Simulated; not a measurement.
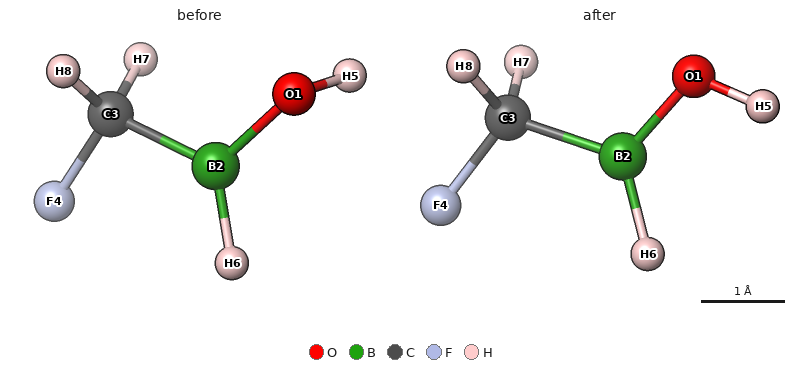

The structure of CH4BFO before (left) and after (right) a relaxation, at one scale.

A ball-and-stick model, seen at a tilt.

The run was meant to prepare an end point of a later path (torsion) calculation, from a guessed geometry; whether the relaxed structure still is that end point isn't judged here.

Level of theory: RKS PBE-D4/def2-SVP. (no spin polarisation; force threshold 0.015 eV/Å; at most 40 steps)

### What changed between the two?

H5 moves most after the best rigid fit: 0.83 Å. By element the largest moves are H 0.83 Å, O 0.45 Å, F 0.25 Å, B 0.25 Å, C 0.09 Å. Among the contacts that change: C3–H8 1.037 → 1.118 Å, O1–H5 1.047 → 0.973 Å, O1–B2 1.425 → 1.361 Å, B2–H6 1.193 → 1.222 Å. Among the angles between lasting bonds that change: B2–O1–H5 104.3° → 112.5°, H7–C3–H8 112.1° → 105.2°, B2–C3–F4 107.1° → 112.9°. Among other motions, groups turn about O1–B2 by about 90°. Over 9 geometry steps the energy falls by 1.064 eV. The largest force component goes from 4 to 0.0026 eV/Å.

The PBE-D4/def2-SVP relaxation behind this (8 atoms in its input) took 32 s of wall time on one thread of Intel Xeon Platinum 8259CL (Skylake/Cascade Lake), with a peak memory of 0.16 GiB. The host was shared, so the time is rough. The program was a development build.
